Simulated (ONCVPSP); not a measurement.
Input of ONCVPSP 4.0.1:

```
# ATOM AND REFERENCE CONFIGURATION
# atsym  z   nc   nv     iexc    psfile
  Ce 58.00    9    5        3      upf
#
#   n    l    f
    1    0    2.00
    2    0    2.00
    2    1    6.00
    3    0    2.00
    3    1    6.00
    3    2   10.00
    4    0    2.00
    4    1    6.00
    4    2   10.00
    4    3    1.00
    5    0    2.00
    5    1    6.00
    5    2    1.00
    6    0    1.50
#
# PSEUDOPOTENTIAL AND OPTIMIZATION
# lmax
    3
#
#   l,   rc,      ep,       ncon, nbas, qcut
    0    2.30    0.00    4    7    5.90
    1    1.75    0.00    4    9    4.30
    2    4.00    0.00    3    8    3.60
    3    1.35    0.00    5    9   11.30
#
# LOCAL POTENTIAL
# lloc, lpopt,  rc(5),   dvloc0
    4    5    1.10   -1.00
#
# VANDERBILT-KLEINMAN-BYLANDER PROJECTORs
# l, nproj, debl
    0    3    3.40
    1    2    1.40
    2    2    2.10
    3    2    3.50
#
# MODEL CORE CHARGE
# icmod, fcfact, rcfact
    0    0.00    0.00
#
# LOG DERIVATIVE ANALYSIS
# epsh1, epsh2, depsh
   -3.00    5.00    0.02
#
# OUTPUT GRID
# rlmax, drl
    6.00    0.01
#
# TEST CONFIGURATIONS
# ncnf
    4
# nvcnf
#   n    l    f
    5
    4    3    1.00
    5    0    2.00
    5    1    6.00
    5    2    1.00
    6    0    2.00
#
    5
    4    3    1.00
    5    0    2.00
    5    1    6.00
    5    2    1.00
    6    0    1.00
#
    5
    4    3    1.00
    5    0    2.00
    5    1    6.00
    5    2    1.00
    6    0    0.00
#
    5
    4    3    2.00
    5    0    2.00
    5    1    6.00
    5    2    1.00
    6    0    0.00
#
```

Launched with:
```bash
oncvpspr.x < Ce.dat > Ce.out
```

Functional and relativity: LDA (Perdew-Zunger), fully relativistic.

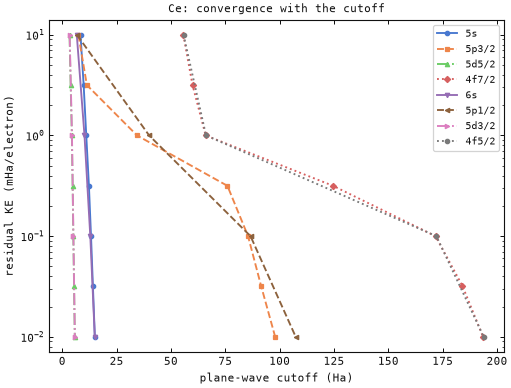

Residual kinetic energy of the pseudo-waves (the first of each channel, and further valence shells) beyond the plane-wave cutoff, as the generator prints it.

Q: Read the cutoffs for an error of 1 mHa per electron.

A: 4f5/2: 66 Ha; 4f7/2: 66 Ha; 5p1/2: 40 Ha; 5p3/2: 34 Ha; 5s: 11 Ha; 6s: 10 Ha; 5d3/2: 4.4 Ha; 5d5/2: 4.4 Ha.

Q: Which cutoffs does the potential need for its occupied states?

A: 66 Ha for 1 mHa and 172 Ha for 0.1 mHa per electron. The first is set by 4f5/2.

The potential isn't sound: its ghost test gives GHOST(-) flagged for s at -150.3 eV; GHOST(+) flagged for p3/2 at 35.7 eV, d5/2 at 46.1 eV, p1/2 at 53.5 eV, d3/2 at 50.8 eV.

Cost: the ONCVPSP run behind this needed 12 s on one thread (processor not recorded).
